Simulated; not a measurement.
# HfCdS3 (model cell, started as cubic perovskite with Hf in the octahedra): phonon inputs changed

Which inputs matter for the phonons of HfCdS3 (model cell, started as cubic perovskite with Hf in the octahedra), and which break the run?

Main program and level: unnamed code; DFT PBEsol, scalar-relativistic, plane waves, PAW; PAW set soft_1.

The structure was built from a prototype and need not be the compound's stable phase.

## (1) The structure

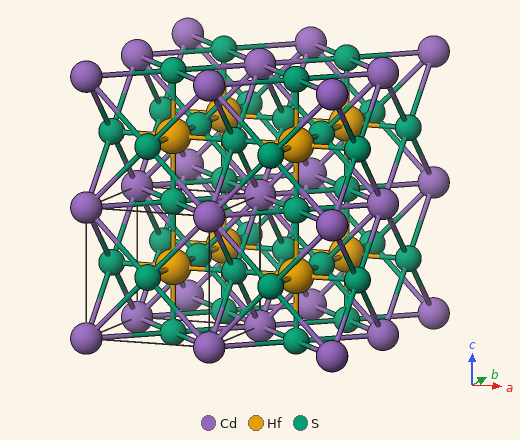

The starting structure, seen slightly off an axis (cadmium purple, hafnium orange, sulfur teal). 2×2×2 cells are drawn. Some periodic images of atoms are drawn too.

## (2) Linear response at the zone centre

The cell comes from relaxations at this level that are not shown. The zone centre comes first: it holds the modes that light can see, as far as symmetry allows. No field response is asked, since the mesh shows no gap.

File input.yaml:

```yaml
crystal:
  lattice:
    - [4.883728423, 0.0, 0.0]
    - [0.0, 4.883728423, 0.0]
    - [0.0, 0.0, 4.883728423]
  atoms:
    - { symbol: Cd, position: [0.0, 0.0, 0.0] }
    - { symbol: Hf, position: [0.5, 0.5, 0.5] }
    - { symbol: S, position: [0.5, 0.5, 0.0] }
    - { symbol: S, position: [0.5, 0.0, 0.5] }
    - { symbol: S, position: [0.0, 0.5, 0.5] }
kpoints:
  mp_grid: { grid: [8, 8, 8] }
hamiltonian:
  xc: pbesol
  pseudopotentials: { kind: paw, paw: { folder: soft_1 }, xc_functional: pbe }
scf:
  occupations: { method: methfessel_paxton, width: 0.2 }
output:
  eigenvalues: true
phonons:
  method: dfpt
```

The run is started by

```
$ dft run input.yaml --threads 4 --pin off --max-ram 16384MiB --backend cpu --events-out ev --progress --plain --runs-dir out
```

Numbers of over 12 decimals in the logs are rounded to 6 here.

The log of the run:

```text
zone centre: on kpoints.mp_grid the ground state, and the responses unless they are solved on pairs of k-points, stand on 125 of the mesh's 512 k-points, reduced under 8 symmetry operations, with k and −k counted as one. Each operation leaves every solved displacement unchanged or reverses it
Engine: dft, aarch64-unknown-linux-gnu
Pseudopotentials: kind: paw
Pseudopotential: Cd, paw, valence charge 20, recommended cutoff 420 eV (normal), soft_1/Cd.paw
Pseudopotential: Hf, paw, valence charge 26, recommended cutoff 420 eV (normal), soft_1/Hf.paw
Pseudopotential: S, paw, valence charge 6, recommended cutoff 420 eV (normal), soft_1/S.paw
Functional definition: PBEsol
  exchange = pbesol_x
  correlation = pbesol_c
Crystal: 5 atoms, lattice volume = 116.481 Å³
Basis set: ecut = 420 eV, 2301 PW (Γ), exchange–correlation on 72×72×72 points (8 copies of the dense FFT grid, shifted against one another)
Bands: 39, of which v1, the nominal top of the filled ones, is band 32 counted from 1 (31 counted from 0)
Symmetry: 48 space group operations
k-points: 125 of 512 (irreducible under 8 space group operations)
Non-local potential: Cd, projectors of the file, l = 0: 3, l = 1: 2, l = 2: 2, l = 3: 1
Non-local potential: Hf, projectors of the file, l = 0: 3, l = 1: 2, l = 2: 2, l = 3: 3
Non-local potential: S, projectors of the file, l = 0: 2, l = 1: 2, l = 2: 1
PAW form: soft (Blöchl's): semilocal exchange-correlation on the pseudo side does not see the compensation charge
PAW frozen core: Cd, regenerated for the run's functional, and the local potential with it (the file was generated under x = pbe(κ = 0.804, μ = 0.219515), c = pbe(β = 0.066725))
PAW frozen core: Hf, regenerated for the run's functional, and the local potential with it (the file was generated under x = pbe(κ = 0.804, μ = 0.219515), c = pbe(β = 0.066725))
PAW frozen core: S, regenerated for the run's functional, and the local potential with it (the file was generated under x = pbe(κ = 0.804, μ = 0.219515), c = pbe(β = 0.066725))
PAW one-centre angular grid: Cd, 590 points (default); XC on 64 Gauss nodes
PAW one-centre angular grid: Hf, 590 points (default); XC on 64 Gauss nodes
PAW one-centre angular grid: S, 110 points (default); XC on 64 Gauss nodes
Initial density: superposition of atomic densities (chi_scale 0.1, normalization cell, long waves kept (reshape's long-wave potential 0.00 eV rms))
Initial wavefunctions: pseudopotential atomic-orbital guess
Functional: x = pbesol(κ = 0.804, μ = 0.123457), c = pbesol(β = 0.046)
SCF iter   1: F=—  HF=-26442.508926 eV  |F-HF|=—  |Δ(HF+E_count)|=         —  Δρ=5.07e-2  dr2=7.57e0  ethr=3.10e-3  ⟨swp⟩=6.4  Hψ=20160  notcnv=0
preconditioner: auto → Kerker (q_TF=auto, 2.469 Å⁻¹)  [metal: Δε(μ)=0.045 eV  Ē_g=11.478 eV  σ=0.200 eV  W_gap=0.19  n_scr=26 (ndim 8)  ℏωp=23.8 eV  f_vac=0.006  D(μ)=2.62/eV (n_scr^D=18)]
SCF iter   2: F=—  HF=-26441.421288 eV  |F-HF|=—  |Δ(HF+E_count)|=    1.09e0  S|Δr|=    0.00e0  Δρ=2.90e-2  dr2=3.08e0  ethr=3.10e-3  ⟨swp⟩=2.9  Hψ=9798  notcnv=0  defer=158
SCF iter   3: F=—  HF=-26440.836704 eV  |F-HF|=—  |Δ(HF+E_count)|=   5.85e-1  S|Δr|=    0.00e0  Δρ=1.03e-2  dr2=4.17e-1  ethr=3.10e-3  ⟨swp⟩=2.6  Hψ=10249  notcnv=0  defer=149
SCF iter   4: F=—  HF=-26440.597976 eV  |F-HF|=—  |Δ(HF+E_count)|=   2.39e-1  S|Δr|=    0.00e0  Δρ=6.16e-3  dr2=1.06e-1  ethr=6.52e-4  ⟨swp⟩=2.2  Hψ=10017  notcnv=0  defer=161
SCF iter   5: F=—  HF=-26440.573810 eV  |F-HF|=—  |Δ(HF+E_count)|=   2.42e-2  S|Δr|=    0.00e0  Δρ=1.50e-3  dr2=3.07e-3  ethr=1.66e-4  ⟨swp⟩=2.0  Hψ=5841  notcnv=0  defer=161
SCF iter   6: F=—  HF=-26440.573907 eV  |F-HF|=—  |Δ(HF+E_count)|=   9.64e-5  S|Δr|=    0.00e0  Δρ=5.88e-4  dr2=3.95e-4  ethr=4.80e-6  ⟨swp⟩=2.0  Hψ=8731  notcnv=0  defer=161
SCF iter   7: F=—  HF=-26440.574068 eV  |F-HF|=—  |Δ(HF+E_count)|=   1.61e-4  S|Δr|=    0.00e0  Δρ=3.20e-4  dr2=1.76e-4  ethr=6.17e-7  ⟨swp⟩=2.1  Hψ=8524  notcnv=0  defer=161
SCF iter   8: F=—  HF=-26440.574043 eV  |F-HF|=—  |Δ(HF+E_count)|=   2.47e-5  S|Δr|=    0.00e0  Δρ=9.19e-5  dr2=1.81e-5  ethr=2.76e-7  ⟨swp⟩=2.0  Hψ=8199  notcnv=0  defer=161
SCF iter   9: F=—  HF=-26440.574042 eV  |F-HF|=—  |Δ(HF+E_count)|=   4.12e-7  S|Δr|=    0.00e0  Δρ=2.84e-5  dr2=1.50e-6  ethr=2.83e-8  ⟨swp⟩=2.0  Hψ=8073  notcnv=0  defer=161
SCF iter  10: F=—  HF=-26440.574053 eV  |F-HF|=—  |Δ(HF+E_count)|=   1.07e-5  S|Δr|=    0.00e0  Δρ=7.42e-6  dr2=1.06e-7  ethr=2.34e-9  ⟨swp⟩=2.0  Hψ=5722  notcnv=0  defer=161
SCF iter  11: F=—  HF=-26440.574053 eV  |F-HF|=—  |Δ(HF+E_count)|=   1.55e-8  S|Δr|=    0.00e0  Δρ=2.01e-6  dr2=6.69e-9  ethr=1.65e-10  ⟨swp⟩=2.1  Hψ=6857  notcnv=0  defer=161
SCF iter  12: F=—  HF=-26440.574053 eV  |F-HF|=—  |Δ(HF+E_count)|=  5.06e-10  S|Δr|=    0.00e0  Δρ=4.83e-7  dr2=2.57e-10  ethr=1.04e-11  ⟨swp⟩=2.0  Hψ=7280  notcnv=0  defer=161
SCF iter  13: F=—  HF=-26440.574053 eV  |F-HF|=—  |Δ(HF+E_count)|=  1.27e-10  S|Δr|=    0.00e0  Δρ=9.37e-8  dr2=7.76e-12  ethr=1.00e-12  ⟨swp⟩=12.4  Hψ=32523  notcnv=0
SCF iter  14: F=-26440.574053 eV  HF=-26440.574053 eV  |F-HF|=0.00e0  |Δ(HF+E_count)|=    0.00e0  S|Δr|=    0.00e0  Δρ=3.31e-8  dr2=1.62e-12  ethr=1.00e-12  ⟨swp⟩=5.6  Hψ=20874  notcnv=0
SCF 1 converged in 14 iterations: F = -26440.574053 eV  dr2 = 1.62e-12
  greatest PAW one-centre occupation: 1.000 electrons in one spin orbital (limit 2), on the Cd atom at site 0 (counted from 0), in its partial waves of l = 0
DFPT response loops at Γ: preconditioner auto → Kerker (q_TF=auto, 2.469 Å⁻¹) (partly filled bands, converged f_vac=0.015); β = 1.00, the filter's whole step (`scf.mixing.beta` (0.50) is not read by the response loops under this deck's `scf.mixing.preconditioner`; to damp them name `kerker` or `kerker_dos`, under which they read `scf.mixing.beta`, and type it under 1.00, their step now; both keys bind the ground state too); Broyden in place of MSR1
SCF converged after 14 iterations
Stability not checked: this state was not tested for a lower state beside it, because cold or Methfessel-Paxton smearing, or corrected tetrahedra, fill the levels in a way that the test cannot read (fill_not_monotonic; see scf.lower_state_search)
Free energy (F): -26440.574053 eV
Harris-Foulkes:  -26440.574053 eV  (|F-HF|=0.00e0)
Internal energy: -26440.564385 eV  (E = F + TS)
E sigma→0 (E₀):  -26440.571636 eV
Entropy (-TS):   -0.009668 eV (-1.934 meV/atom)
Fermi energy:    8.091069 eV
--- Per-component energies (eV) ---
  E_band       = -734.916610
  E_kinetic    = 1162.971224
  E_local      = -12586.451498  (includes V_loc(G=0)·N_el)
  E_nonlocal   = 296.972635
  E_hartree    = 5869.836279
  E_xc         = -680.903449
  E_vxc        = -693.684842  (∫ρ·V_xc dr)
  E_paw        = -13386.504434  (= ΣΔE_a)
  E_vpaw       = -654.396998  (= ΣTr[D̂ρ^β])
  E_aug_tail   = 0.000420  (compensation charges beyond the density's cutoff)
  E_ewald      = -7118.264427
  E_core_change = 1.778865  (= ΣΔE_core)
  E_smearing   = -0.009668  (= −TS)
  E_closure    = -0.000000  (closes the sum)
  Σ components = -26440.574053   (vs F -26440.574053, Δ=0.00e0)
--- Band table (eV; the first three rows and the last of 125) ---
  k-point 0: bands = [... 28 lower, 7.0581, 7.0581, 7.6716, 7.6716, 7.6716, 9.0414, 9.0414, 9.0414, ... 3 higher]
  k-point 1: bands = [... 28 lower, 6.8270, 7.0025, 7.5600, 7.5600, 7.5978, 9.0498, 9.5374, 9.5374, ... 3 higher]
  k-point 2: bands = [... 28 lower, 6.3080, 6.8761, 7.5372, 7.5372, 8.1784, 9.0702, 10.4838, 10.4838, ... 3 higher]
  k-point 124: bands = [... 28 lower, 4.1828, 6.6121, 8.3364, 8.3364, 8.3364, 12.2681, 12.2681, 12.2681, ... 3 higher]
--- Phonons (Γ-DFPT): 4 representative perturbations + reference, on 125 of 512 k-points (Σ response iterations 12) ---
  k mesh reduced under 8 symmetry operations, with k and −k counted as one. Each operation leaves every solved displacement unchanged or reverses it
  ASR residual: 3.830e-5 → 0.000e0 eV/Å²; symmetrization residual: 3.365e-6 eV/Å²
  ASR residual per site (eV/Å²): 3.83e-5 8.54e-6 7.13e-6 7.13e-6 7.13e-6
  Γ frequencies (cm⁻¹): -134.87 -134.87 -134.87 -112.33 -112.33 -112.33 -41.86 -41.86 -41.86 0.00 0.00 0.00 364.46 364.46 364.46
  non-analytic LO–TO correction: not included (Born effective charges unavailable; polar crystals: no LO–TO splitting at Γ)
```

It took 68 s on 4 threads of Arm Neoverse V2, shared host; peak memory 1.9 GiB.

This step gave:

* volume per atom: 23.30 Å³
* gap on the k-mesh: 0 eV
* sum-rule residual before enforcement: 3.83e-5 eV/Å²
* point group: m-3m
* highest optical mode at the zone centre (no LO-TO term): 364.5 cm⁻¹
* lowest optical zone-centre mode: -134.9 cm⁻¹

Patterns of degenerate modes are one choice out of their space. Modes at Γ, with each element's share of the kinetic energy (negative means imaginary):

```tsv
mode	frequency (cm⁻¹)	symmetry	Cd %	Hf %	S %
1	-134.9	T2u	0	0	100
2	-134.9	T2u	0	0	100
3	-134.9	T2u	0	0	100
4	-112.3	T1u	25	3	72
5	-112.3	T1u	25	3	72
6	-112.3	T1u	25	3	72
7	-41.9	T1u	46	45	9
8	-41.9	T1u	46	45	9
9	-41.9	T1u	46	45	9
10	0.0	acoustic	29	46	25
11	0.0	acoustic	29	46	25
12	0.0	acoustic	29	46	25
13	364.5	T1u	0	6	94
14	364.5	T1u	0	6	94
15	364.5	T1u	0	6	94
```

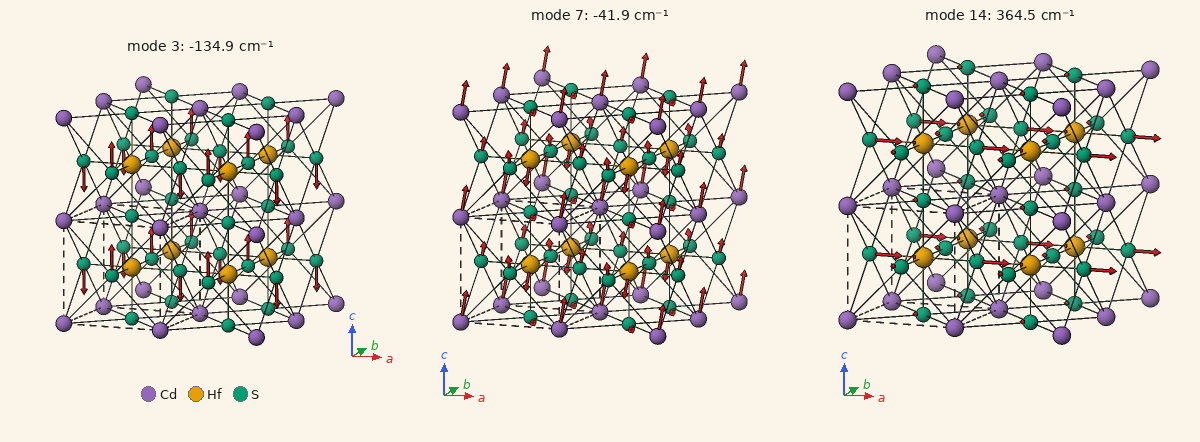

Displacement patterns of modes 3, 7 and 14 at Γ; arrows are exaggerated. 2×2×2 cells are drawn. Some periodic images of atoms are drawn too.

Before it was imposed, the acoustic sum rule was missed by 3.8e-5 eV/Å². Small misses are needed for a sound result but don't prove that mesh and cutoff are converged. The lowest optical mode is imaginary, 134.9i cm⁻¹, so the energy falls along it.

## (3) Phonons on a q mesh

Stability and thermal properties need the whole zone. Linear response on a 2×2×2 q mesh gives force constants as far as a supercell of that size would.

Changes to input.yaml since step 2:

```diff
@@ -22 +22,8 @@
   method: dfpt
+  qmesh: [2, 2, 2]
+  temperatures: { t_max: 1000, t_step: 50 }
+  qpath:
+    path:
+      - [[0.0, 0.0, 0.0], [0.0, 0.5, 0.0], [0.5, 0.5, 0.0], [0.0, 0.0, 0.0], [0.5, 0.5, 0.5], [0.0, 0.5, 0.0]]
+      - [[0.5, 0.5, 0.5], [0.5, 0.5, 0.0]]
+    npoints: 10
```

The log of the run:

```text
[...]
Crystal: 5 atoms, lattice volume = 116.481 Å³
Basis set: ecut = 420 eV, 2301 PW (Γ), exchange–correlation on 72×72×72 points (8 copies of the dense FFT grid, shifted against one another)
Bands: 39, of which v1, the nominal top of the filled ones, is band 32 counted from 1 (31 counted from 0)
Symmetry: 48 space group operations
k-points: 35 of 512
[...]
SCF iter   1: F=—  HF=-26442.509000 eV  |F-HF|=—  |Δ(HF+E_count)|=         —  Δρ=5.07e-2  dr2=7.57e0  ethr=3.10e-3  ⟨swp⟩=6.4  Hψ=5631  notcnv=0
[...]
SCF iter  14: F=-26440.574053 eV  HF=-26440.574053 eV  |F-HF|=7.28e-12  |Δ(HF+E_count)|=  7.28e-12  S|Δr|=    0.00e0  Δρ=3.33e-8  dr2=1.66e-12  ethr=1.00e-12  ⟨swp⟩=5.6  Hψ=5837  notcnv=0
SCF 1 converged in 14 iterations: F = -26440.574053 eV  dr2 = 1.66e-12
[...]
iter 1 solved again at ethr=7.52e-7 eV; its pass at ethr=3.10e-3 eV (dr2=4.81e-4 eV) is discarded
SCF iter   1: F=—  HF=-26440.574046 eV  |F-HF|=—  |Δ(HF+E_count)|=         —  Δρ=1.78e-6  dr2=5.16e-9  ethr=7.52e-7  ⟨swp⟩=3.7  Hψ=9038  notcnv=0
eigensolver tolerance schedule: the retry pair's looser diagonalisation over-reported the residual by 93321.64 of it (diagonalisation noise at an unbounded share of the residual, at the tolerance the schedule requests for it); recorded, not acted on — ethr = c·dr2/N_el stays at c = 1.0e-1
[...]
SCF iter   2: F=—  HF=-26440.574053 eV  |F-HF|=—  |Δ(HF+E_count)|=   6.98e-6  S|Δr|=    0.00e0  Δρ=3.00e-6  dr2=1.71e-8  ethr=8.06e-12  ⟨swp⟩=4.6  Hψ=4147  notcnv=0
[...]
SCF iter   8: F=-26440.574053 eV  HF=-26440.574053 eV  |F-HF|=7.28e-12  |Δ(HF+E_count)|=  7.28e-12  S|Δr|=    0.00e0  Δρ=3.72e-8  dr2=2.25e-12  ethr=1.00e-12  ⟨swp⟩=2.1  Hψ=3667  notcnv=0
SCF 2 converged in 8 iterations: F = -26440.574053 eV  dr2 = 2.25e-12
phonons: the bands overlap, so this run is a metal and interpolates without the dipole-dipole term. If the crystal is really an insulator or semiconductor, its LO-TO splitting is missing
NSCF: frozen V_eff on 35 k-points
[...]
DFPT response loops at q = (0, 0, 0) (fractional): preconditioner auto → Kerker (q_TF=auto, 2.469 Å⁻¹) (partly filled bands, converged f_vac=0.015); β = 1.00, the filter's whole step (`scf.mixing.beta` (0.50) is not read by the response loops under this deck's `scf.mixing.preconditioner`; to damp them name `kerker` or `kerker_dos`, under which they read `scf.mixing.beta`, and type it under 1.00, their step now; both keys bind the ground state too); Broyden in place of MSR1
[...]
SCF converged after 14 iterations
[...]
Free energy (F): -26440.574053 eV
[...]
Internal energy: -26440.564385 eV  (E = F + TS)
E sigma→0 (E₀):  -26440.571636 eV
Entropy (-TS):   -0.009668 eV (-1.934 meV/atom)
Fermi energy:    8.091069 eV
[...]
--- Band table (eV; the first three rows and the last of 35) ---
  k-point 0: bands = [... 28 lower, 7.0581, 7.0581, 7.6716, 7.6716, 7.6716, 9.0414, 9.0414, 9.0414, ... 3 higher]
  k-point 1: bands = [... 28 lower, 6.8270, 7.0025, 7.5600, 7.5600, 7.5978, 9.0498, 9.5374, 9.5374, ... 3 higher]
  k-point 2: bands = [... 28 lower, 6.3080, 6.8761, 7.5372, 7.5372, 8.1784, 9.0702, 10.4838, 10.4838, ... 3 higher]
  k-point 34: bands = [... 28 lower, 4.1828, 6.6121, 8.3364, 8.3364, 8.3364, 12.2681, 12.2681, 12.2681, ... 3 higher]
--- Phonons (Γ-DFPT): 4 representative perturbations + reference (Σ response iterations 12) ---
  ASR residual: 3.361e-5 → 0.000e0 eV/Å²; symmetrization residual: 3.209e-6 eV/Å²
  ASR residual per site (eV/Å²): 3.36e-5 1.16e-5 7.76e-6 7.76e-6 7.76e-6
[...]
--- Phonons (arbitrary-q DFPT): 4 irreducible q on the 2×2×2 mesh ---
  q = [0.0000, 0.0000, 0.0000] (star 1, of the zone-centre solve; hermiticity 4.70e-7, symmetrization 1.39e-11): -134.87 -134.87 -134.87 -112.33 -112.33 -112.33 -41.86 -41.86 -41.86 -0.00 0.00 0.00 364.46 364.46 364.46
  q = [0.0000, 0.0000, -0.5000] (star 3, 9 solved perturbations in 975 linear systems a pass and spin channel, the states on 125 of 512 k-point pairs; hermiticity 7.49e-7, symmetrization 4.62e-13): -127.52 -113.20 -113.20 -70.81 -70.81 -53.15 -30.68 -30.68 -6.30 58.32 58.32 146.08 366.59 366.59 426.37
[...]
sum rule: each row above includes the acoustic sum rule's correction from the zone centre's row sums; it moved no ω² by more than (0.29 cm⁻¹)²
  mesh force constants: q→R imaginary residual 2.80e-18; ASR residual 3.361e-5 → 0.000e0 eV/Å²; symmetrization residual 8.882e-15 eV/Å²
  interpolated dispersion: 62 rows × 15 modes
  density of states and harmonic sums: on the 14×14×14 q-mesh, interpolated from the force constants of a 2×2×2 supercell (no non-analytic term)
  largest difference from the sums on the solved wave vectors: F 1.28e-1 eV, S 1.90e-4 and C_V 6.18e-5 eV/K
  zero-point energy: 0.103726 eV/cell   skipped modes (ω ≤ 0): 830, of them read as no rigid motion or as one in doubt: 827 (6.782e0 modes/cell left out, lowest -192.07 cm⁻¹)   left out of the sums: 4.52e-1 of the cell's modes: C_V's classical limit lies that fraction below 3 k_B per atom; for a crystal, a wire or a layer, F and S can be off by more, and a phonons.interpolated_qmesh denser along its periods is the remedy for the sampling
```

It took 5.2 min on 4 threads; peak memory 1.6 GiB; 20 min of CPU time.

This step gave:

| Item | Value |
| --- | --- |
| sum-rule residual before enforcement | 3.36e-5 eV/Å² |
| lowest frequency on the path | -192.1 cm⁻¹ |
| highest frequency on the path or at a solved wavevector | 476.4 cm⁻¹ |
| lowest mode on the q mesh (acoustic modes at Γ apart) | -192.1 cm⁻¹ |

Frequencies (cm⁻¹) solved at each irreducible wavevector; negative means imaginary. Frequencies by wavevector, by row:

```tsv
q in reciprocal lattice units	star	mode 1	mode 2	mode 3	mode 4	mode 13	mode 14	mode 15
0 0 0	1	-134.9	-134.9	-134.9	-112.3	364.5	364.5	364.5
0 0 -0.5	3	-127.5	-113.2	-113.2	-70.8	366.6	366.6	426.4
0 -0.5 -0.5	3	-192.1	-96.3	-96.3	-64.2	369.7	379.5	456.5
-0.5 -0.5 -0.5	1	-188.8	-188.8	-188.8	-64.7	377.6	377.6	476.4
```

Symmetry leaves 4 wavevectors to solve. The lowest mode among them, the acoustic zeros apart, lies at q = (0, -0.5, -0.5) and is imaginary, 192.1i cm⁻¹, so the energy falls along it.

(Continued in part 2 of 2.)

[Logs are printed without paths, hosts, clocks, repeated set-up lines and the standing remarks that a program may print on its own settings, such as how far it seeks lower states.]

[Hosts, paths, dates, database ids (printed as entryN), source tags and the programs' standing remarks are cut or masked in the printed files.]
